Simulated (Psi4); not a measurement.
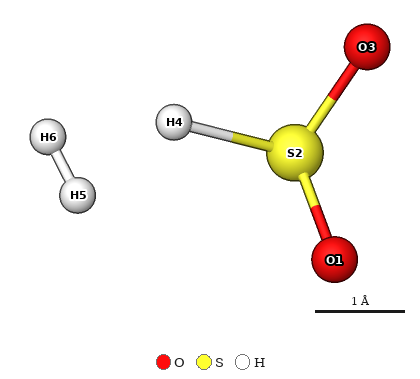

**Figure 1.** The structure (ball-and-stick view, seen at a tilt; atoms are numbered from 1 in the order of the input). Bond lengths as drawn: H–H 0.75 Å, H–S 1.62 Å and O–S 1.48 to 1.49 Å.

Interaction calculation, with input and output: H3SO2 (charge −1) (part 1 of 3)

System: H3SO2, charge −1.
Method: SCS-MP2/aug-cc-pVDZ, RHF (Psi4 1.11).

**Input file (h3o2s.dat)**
```
memory 1600 MB

molecule m {
  -1 1
  O     -1.198220     0.078790     0.730410
  S     -0.199070    -0.294820    -0.302710
  O      1.007500    -0.941190     0.274450
  H      0.389790     1.157220    -0.702150
  --
  0 1
  H     -0.742060     1.196930    -2.362650
  H     -0.109010     1.266820    -2.751370
  symmetry c1
  no_reorient
  no_com
}

set {
  reference rhf
  freeze_core true
}

e_tot, wfn = energy('scs-mp2/aug-cc-pVDZ', bsse_type='nocp', return_wfn=True)
print_variables()
```

Launched with:
```bash
psi4 h3o2s.dat h3o2s.out -n 1
```

**The program's output**
```
Psi4 1.11 release

  //>>>>>>>>>>>>>>>>>>>>>>>>>>>>>>>>>>>//
  //   ManyBody Setup: N-Body Levels 2 //
  //<<<<<<<<<<<<<<<<<<<<<<<<<<<<<<<<<<<//

    Model chemistry "(auto)" (§A):          3
        Number of 1-body computations:      2 (nocp: 2, cp: 0, vmfc_compute: 0)
        Number of 2-body computations:      1 (nocp: 1, cp: 0, vmfc_compute: 0)

    -----------------------------------------------------------------------
                               Psi4 1.11 release

    h
    h
    h

    -----------------------------------------------------------------------

    Memory:     1.5 GiB
    Threads:    1
                ecpint, einsums, f̶o̶r̶t̶e̶, gauxc, gcp, g̶d̶m̶a̶, geometric, g̶p̶u̶_̶d̶f̶c̶c̶,
                i̶n̶t̶e̶g̶r̶a̶t̶o̶r̶x̶x̶, i̶p̶i̶, libefp, m̶d̶i̶, m̶p̶2̶d̶, m̶r̶c̶c̶, ooo,
                o̶p̶e̶n̶f̶e̶r̶m̶i̶o̶n̶p̶s̶i̶4̶, pcmsolver, p̶s̶i̶4̶f̶o̶c̶k̶c̶i̶, p̶s̶i̶x̶a̶s̶,
                p̶y̶e̶i̶n̶s̶u̶m̶s̶, r̶e̶s̶p̶, s̶i̶m̶i̶n̶t̶, s̶n̶s̶m̶p̶2̶,
                v̶2̶r̶d̶m̶_̶c̶a̶s̶s̶c̶f̶

   => Loading Basis Set <=

    Name: AUG-CC-PVDZ
    Role: ORBITAL
    Keyword: BASIS

         ---------------------------------------------------------
                                   SCF
                              RHF Reference
                        1 Threads,   1525 MiB Core
         ---------------------------------------------------------

  ==> Geometry <==

    Molecular point group: c1
    Full point group: C1

    Geometry (in Bohr), charge = -1, multiplicity = 1:

       Center              X                  Y                   Z               Mass
    ------------   -----------------  -----------------  -----------------  -----------------
         O           -2.264307638046     0.148891521425     1.380274859296    15.994914619570
         S           -0.376187779795    -0.557129056307    -0.572038995437    31.972071174400
         O            1.903899071399    -1.778591332020     0.518635335132    15.994914619570
         H            0.736596346442     2.186828866902    -1.326871198990     1.007825032230

  Running in c1 symmetry.

  Rotational constants: A =      0.72383  B =      0.30072  C =      0.25928 [cm^-1]
  Rotational constants: A =  21699.77806  B =   9015.29077  C =   7773.16298 [MHz]
  Nuclear repulsion =  113.677888578542195

  Charge       = -1
  Multiplicity = 1
  Electrons    = 34
  Nalpha       = 17
  Nbeta        = 17

  ==> Algorithm <==

  SCF Algorithm Type is PK.
  DIIS enabled.
  MOM disabled.
  Fractional occupation disabled.
  Guess Type is SAD.
  Energy threshold   = 1.00e-08
  Density threshold  = 1.00e-08
  Integral threshold = 1.00e-12

  ==> Primary Basis <==

  Basis Set: AUG-CC-PVDZ
    Blend: AUG-CC-PVDZ
    Number of shells: 34
    Number of basis functions: 82
    Number of Cartesian functions: 88
    Spherical Harmonics?: true
    Max angular momentum: 2

  ==> Integral Setup <==

  Using in-core PK algorithm.
   Calculation information:
      Number of atoms:                   4
      Number of AO shells:              34
      Number of primitives:            110
      Number of atomic orbitals:        88
      Number of basis functions:        82

      Integral cutoff                 1.00e-12
      Number of threads:                 1

  Performing in-core PK
  Using 11583812 doubles for integral storage.
  We computed 177246 shell quartets total.
  Whereas there are 177310 unique shell quartets.

  ==> DiskJK: Disk-Based J/K Matrices <==

    J tasked:                  Yes
    K tasked:                  Yes
    wK tasked:                  No
    Memory [MiB]:             1144
    Schwarz Cutoff:          1E-12

  Minimum eigenvalue in the overlap matrix is 1.5552286534E-03.
  Reciprocal condition number of the overlap matrix is 2.4838886276E-04.
    Using symmetric orthogonalization.

  ==> Pre-Iterations <==

  SCF Guess: Superposition of Atomic Densities via on-the-fly atomic UHF (no occupation information).

   -------------------------
    Irrep   Nso     Nmo
   -------------------------
     A         82      82
   -------------------------
    Total      82      82
   -------------------------

  ==> Iterations <==

                        Total Energy        Delta E     RMS |[F,P]|

   @RHF iter SAD:  -547.34994045811118   -5.47350e+02   0.00000e+00
   @RHF iter   1:  -547.57948396433483   -2.29544e-01   8.40672e-03 ADIIS/DIIS
   @RHF iter   2:  -547.67095017044403   -9.14662e-02   6.95094e-03 ADIIS/DIIS
   @RHF iter   3:  -547.79408315264379   -1.23133e-01   4.83744e-04 ADIIS/DIIS
   @RHF iter   4:  -547.79558811186348   -1.50496e-03   9.80133e-05 DIIS
   @RHF iter   5:  -547.79569794024405   -1.09828e-04   3.68804e-05 DIIS
   @RHF iter   6:  -547.79571312431506   -1.51841e-05   1.46128e-05 DIIS
   @RHF iter   7:  -547.79571676424212   -3.63993e-06   5.28277e-06 DIIS
   @RHF iter   8:  -547.79571722904018   -4.64798e-07   2.11002e-06 DIIS
   @RHF iter   9:  -547.79571728173244   -5.26923e-08   9.97944e-07 DIIS
   @RHF iter  10:  -547.79571728994722   -8.21478e-09   3.00819e-07 DIIS
   @RHF iter  11:  -547.79571729139593   -1.44871e-09   9.22675e-08 DIIS
   @RHF iter  12:  -547.79571729152929   -1.33355e-10   1.71453e-08 DIIS
   @RHF iter  13:  -547.79571729153190   -2.61480e-12   4.29071e-09 DIIS
  Energy and wave function converged.

  ==> Post-Iterations <==

    Orbital Energies [Eh]
    ---------------------

    Doubly Occupied:

       1A    -91.916085     2A    -20.320944     3A    -20.320883
       4A     -8.893274     5A     -6.576589     6A     -6.575099
       7A     -6.572621     8A     -1.193124     9A     -1.086473
      10A     -0.627596    11A     -0.429652    12A     -0.398772
      13A     -0.397704    14A     -0.263011    15A     -0.239099
      16A     -0.234015    17A     -0.132387

    Virtual:

      18A      0.168553    19A      0.230875    20A      0.235143
      21A      0.243476    22A      0.319216    23A      0.343996
      24A      0.364216    25A      0.401265    26A      0.405135
      27A      0.433702    28A      0.449453    29A      0.453956
      30A      0.472196    31A      0.481870    32A      0.579668
      33A      0.590245    34A      0.631358    35A      0.632861
      36A      0.693372    37A      0.733074    38A      0.773773
      39A      0.804996    40A      0.832535    41A      0.904701
      42A      0.976593    43A      1.042674    44A      1.078537
      45A      1.122516    46A      1.221068    47A      1.249222
      48A      1.277821    49A      1.298998    50A      1.312543
      51A      1.332242    52A      1.342996    53A      1.473150
      54A      1.501783    55A      1.524345    56A      1.540569
      57A      1.597277    58A      1.602122    59A      1.633160
      60A      1.737678    61A      1.821092    62A      1.838655
      63A      1.867888    64A      1.958473    65A      2.002620
      66A      2.049672    67A      2.149200    68A      2.203455
      69A      2.271244    70A      2.460172    71A      3.175561
      72A      3.267972    73A      3.848455    74A      3.881028
      75A      3.884897    76A      3.892578    77A      3.931995
      78A      3.941422    79A      3.963106    80A      3.969475
      81A      4.005373    82A      4.112317

    Final Occupation by Irrep:
              A
    DOCC [    17 ]
    NA   [    17 ]
    NB   [    17 ]

  @RHF Final Energy:  -547.79571729153190

   => Energetics <=

    Nuclear Repulsion Energy =            113.6778885785421949
    One-Electron Energy =                -990.5925539500536843
    Two-Electron Energy =                 329.1189480799797025
    Total Energy =                       -547.7957172915319006

Computation Completed

Properties will be evaluated at   0.000000,   0.000000,   0.000000 [a0]

Properties computed using the SCF density matrix

 Multipole Moments:

 ------------------------------------------------------------------------------------
     Multipole            Electronic (a.u.)      Nuclear  (a.u.)        Total (a.u.)
 ------------------------------------------------------------------------------------

 L = 1.  Multiply by 2.5417464519 to convert [e a0] to [Debye]
 Dipole X            :          8.2689841           -8.1656767            0.1033074
 Dipole Y            :         20.3799608          -19.7648345            0.6151263
 Dipole Z            :         -5.5807864            4.7117864           -0.8690000
 Magnitude           :                                                    1.0696793

 ------------------------------------------------------------------------------------

	total time  =          3 seconds =       0.05 minutes
 MINTS: Wrapper to libmints.

   Calculation information:
      Number of threads:                 1
      Number of atoms:                   4
      Number of AO shells:              34
      Number of SO shells:              34
      Number of primitives:            110
      Number of atomic orbitals:        88
      Number of basis functions:        82

      Number of irreps:                  1
      Integral cutoff                 1.00e-12
      Number of functions per irrep: [  82 ]

 OEINTS: Overlap, kinetic, potential, dipole, and quadrupole integrals
         stored in file 35.

      Computing two-electron integrals...done
      Computed 5660949 non-zero two-electron integrals.
        Stored in file 33.

  Module OCC Options:
  ----------------------------------------------------------------------------
  ACTIVE                        => (empty)
  BASIS_RELATIVISTIC            => (empty)
  BENCH                         => (empty)
  CACHELEVEL                    => (empty)
  CCL_ENERGY                    => (empty)
  CC_MAXITER                    => (empty)
  CC_TYPE                       => (empty)
  CEPA_OS_SCALE                 => (empty)
  CEPA_SOS_SCALE                => (empty)
  CEPA_SS_SCALE                 => (empty)
  CEPA_TYPE                     => (empty)
  CI_TYPE                       => (empty)
  CUBEPROP_BASIS_FUNCTIONS      => (empty)
  CUBEPROP_FILEPATH             => (empty)
  CUBEPROP_ISOCONTOUR_THRESHOLD => (empty)
  CUBEPROP_ORBITALS             => (empty)
  CUBEPROP_TASKS                => (empty)
  CUBIC_BASIS_TOLERANCE         => (empty)
  CUBIC_BLOCK_MAX_POINTS        => (empty)
  CUBIC_GRID_OVERAGE            => (empty)
  CUBIC_GRID_SPACING            => (empty)
  CUTOFF                        => (empty)
  DDX                           => (empty)
  DEBUG                         => (empty)
  DERTYPE                       => (empty)
  DF_BASIS_CC                   => (empty)
  DIE_IF_NOT_CONVERGED          => (empty)
  DIIS_MAX_VECS                 => (empty)
  DIIS_MIN_VECS                 => (empty)
  DKH_ORDER                     => (empty)
  DOCC                          => (empty)
  DO_DIIS                       => (empty)
  DO_LEVEL_SHIFT                => (empty)
  DO_SCS                        => (empty)
  DO_SOS                        => (empty)
  E3_SCALE                      => (empty)
  EA_POLES                      => (empty)
  EKT_EA                        => (empty)
  EKT_IP                        => (empty)
  EP_EA_POLES                   => (empty)
  EP_IP_POLES                   => (empty)
  EP_MAXITER                    => (empty)
  EXTERNAL_POTENTIAL_SYMMETRY   => (empty)
  E_CONVERGENCE                 => 1e-06           !
  FREEZE_CORE                   => TRUE            !
  FREEZE_CORE_POLICY            => (empty)
  FROZEN_DOCC                   => (empty)
  FROZEN_UOCC                   => (empty)
  INTEGRAL_PACKAGE              => (empty)
  IP_POLES                      => (empty)
  LEVEL_SHIFT                   => (empty)
  LITERAL_CFOUR                 => (empty)
  LS_THC_BASIS_TOLERANCE        => (empty)
  LS_THC_DF                     => (empty)
  LS_THC_PRUNING_SCHEME         => (empty)
  LS_THC_RADIAL_POINTS          => (empty)
  LS_THC_SPHERICAL_POINTS       => (empty)
  LS_THC_S_EPSILON              => (empty)
  LS_THC_WEIGHTS_TOLERANCE      => (empty)
  MAT_NUM_COLUMN_PRINT          => (empty)
  MAX_MOGRAD_CONVERGENCE        => (empty)
  MAX_RADIAL_MOMENT             => (empty)
  MBIS_D_CONVERGENCE            => (empty)
  MBIS_MAXITER                  => (empty)
  MBIS_PRUNING_SCHEME           => (empty)
  MBIS_RADIAL_POINTS            => (empty)
  MBIS_SPHERICAL_POINTS         => (empty)
  MOGRAD_DAMPING                => (empty)
  MOLDEN_WITH_VIRTUAL           => (empty)
  MO_MAXITER                    => (empty)
  MO_READ                       => (empty)
  MO_STEP_MAX                   => (empty)
  MO_WRITE                      => (empty)
  MP2_OS_SCALE                  => (empty)
  MP2_SOS_SCALE                 => (empty)
  MP2_SOS_SCALE2                => (empty)
  MP2_SS_SCALE                  => (empty)
  MP2_TYPE                      => (empty)
  MP_TYPE                       => (empty)
  NAT_ORBS                      => (empty)
  NUM_FROZEN_DOCC               => (empty)
  NUM_FROZEN_UOCC               => (empty)
  NUM_GPUS                      => (empty)
  OCC_ORBS_PRINT                => (empty)
  OEPROP                        => (empty)
  OPT_METHOD                    => (empty)
  ORBITAL_OPTIMIZER_PACKAGE     => (empty)
  ORB_OPT                       => FALSE           !
  ORB_RESP_SOLVER               => (empty)
  ORTH_TYPE                     => (empty)
  OS_SCALE                      => (empty)
  PARENT_SYMMETRY               => (empty)
  PCG_BETA_TYPE                 => (empty)
  PCG_CONVERGENCE               => (empty)
  PCG_MAXITER                   => (empty)
  PCM                           => (empty)
  PE                            => (empty)
  PRINT                         => (empty)
  PRINT_NOONS                   => (empty)
  PROPERTIES                    => (empty)
  PROPERTIES_ORIGIN             => (empty)
  PUREAM                        => (empty)
  QC_MODULE                     => (empty)
  RAS1                          => (empty)
  RAS2                          => (empty)
  RAS3                          => (empty)
  RAS4                          => (empty)
  RELATIVISTIC                  => (empty)
  RELAXED                       => (empty)
  REMP_A                        => (empty)
  RESTRICTED_DOCC               => (empty)
  RESTRICTED_UOCC               => (empty)
  RMS_MOGRAD_CONVERGENCE        => (empty)
  R_CONVERGENCE                 => (empty)
  SCF_TYPE                      => (empty)
  SCREENING                     => (empty)
  SCS_TYPE                      => (empty)
  SOCC                          => (empty)
  SOS_TYPE                      => (empty)
  SPIN_SCALE_TYPE               => SCS             !
  SS_SCALE                      => (empty)
  SYMMETRIZE                    => (empty)
  TPDM_ABCD_TYPE                => (empty)
  WFN                           => (empty)
  WFN_TYPE                      => OMP2            !
  WRITER_FILE_LABEL             => (empty)
  ZORA_BASIS_TOLERANCE          => (empty)
  ZORA_NR_DEBUG                 => (empty)
  ZORA_PRUNING_SCHEME           => (empty)
  ZORA_RADIAL_POINTS            => (empty)
  ZORA_SPHERICAL_POINTS         => (empty)

 ==============================================================================
 ==============================================================================
 ==============================================================================

                             MP2
```

Time and hardware: the Psi4 run behind this (6 atoms in its input) took 19 s on one thread of AMD EPYC 7B13 (Zen 3). The host was shared, so the time is rough.
